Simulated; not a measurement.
**CH₅OSi (doublet): density, localisation and related maps**

The calculation's input:

```
crystal:
  periodic: [false, false, false]
  atoms:
    - { symbol: O, position_ang: [-0.74209, 1.00074, -1.03698] }
    - { symbol: C, position_ang: [-0.29245, 0.57025, 0.24116] }
    - { symbol: Si, position_ang: [0.55947, -1.13754, 0.14677] }
    - { symbol: H, position_ang: [-1.42, 0.39111, -1.34572] }
    - { symbol: H, position_ang: [-1.11702, 0.59787, 0.96514] }
    - { symbol: H, position_ang: [0.42856, 1.3311, 0.55377] }
    - { symbol: H, position_ang: [1.08688, -1.55153, 1.44048] }
    - { symbol: H, position_ang: [1.49666, -1.202, -0.96462] }
magnetization:
  spin_polarized: true
  initial_magnetization: 1
basis:
  gaussian: { orbitals: def2-SVP }
hamiltonian:
  xc: b3lyp
relax:
  f_tol: 0.015
  max_steps: 40
output:
  orbitals: {}
```

Run with:

```sh
dft run input.yaml --threads 1 --pin off --max-ram 2048MiB --backend cpu --events-out ev --progress --plain --runs-dir out
```

The fields are those of the relaxed geometry.

All numbers below come from UKS B3LYP/def2-SVP.

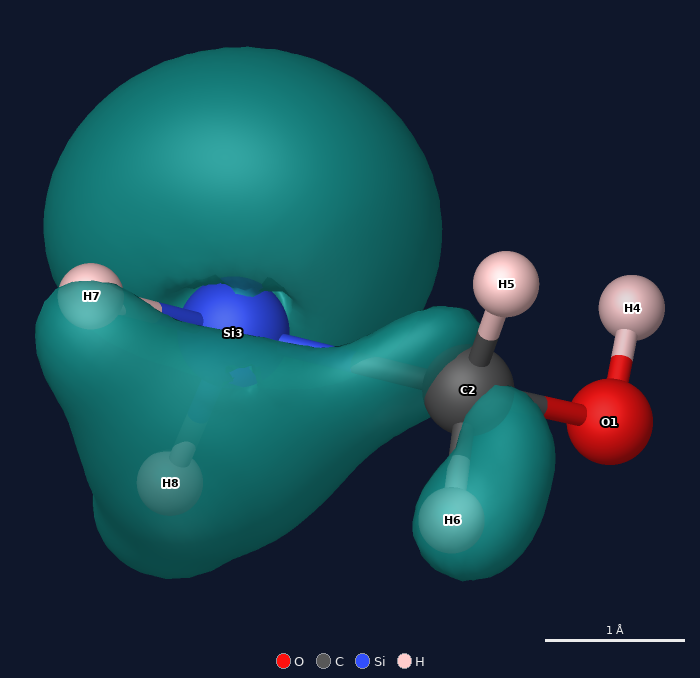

Figure 1. Isosurface of the spin density (α minus β) at +0.015 e/Å³ (teal), seen from one side.

Which atoms carry the spin?

The unpaired spin (1 electron) lies mostly on Si3 (about 0.8), in electrons by Hirshfeld's partition.

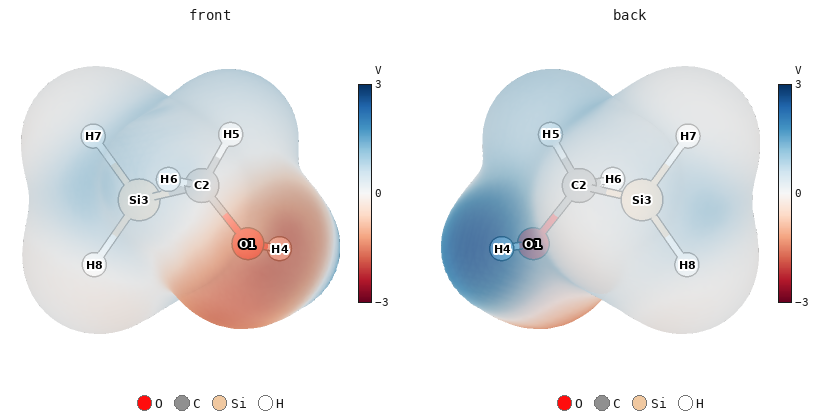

Figure 2. The electrostatic potential painted on the density surface at 0.002 e/bohr³, seen from the front and from behind; red is negative and blue positive.

Describe the electrostatic potential map.

The most negative region (about −1.6 V) lies over O1, the most positive (about +2.3 V) over H4. O1 is a likely acceptor of a hydrogen bond.

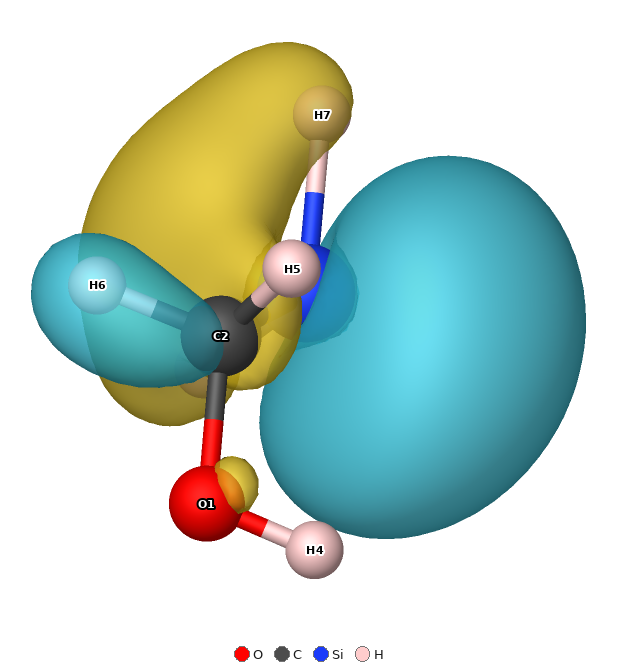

Figure 3. One frontier orbital at ±0.1 Å⁻³ᐟ² (yellow and cyan are the two phases), seen at an oblique angle.

Which orbital is it: HOMO (β) or LUMO (β)?

The LUMO (β), at −2.72 eV. It lies mainly on Si3 (about 75 %) and C2 (about 5 %).

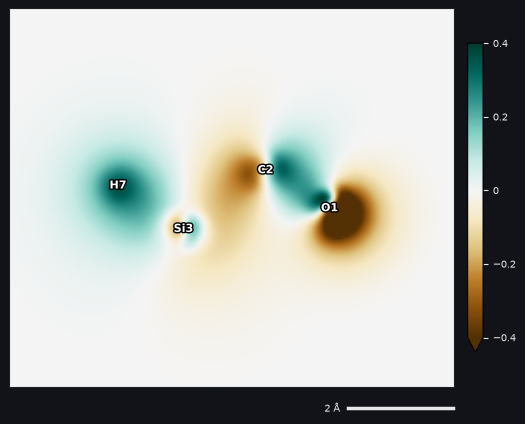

Figure 4. The HOMO−1 (β) on the plane of atoms C2, Si3 and H7 (values in Å⁻³ᐟ²; the overall sign is arbitrary).

What is the character of this orbital?

It lies mainly on O1 (about 45 %), C2 (about 20 %), H6 (about 5 %), H7 (about 5 %) and H5 (about 5 %). Its energy is −8.93 eV.

The B3LYP/def2-SVP relaxation behind this (8 atoms in its input) took 25 s of wall time on one thread of Arm Neoverse V1, with a peak memory of 0.17 GiB. The host was shared, and the program was a development build.
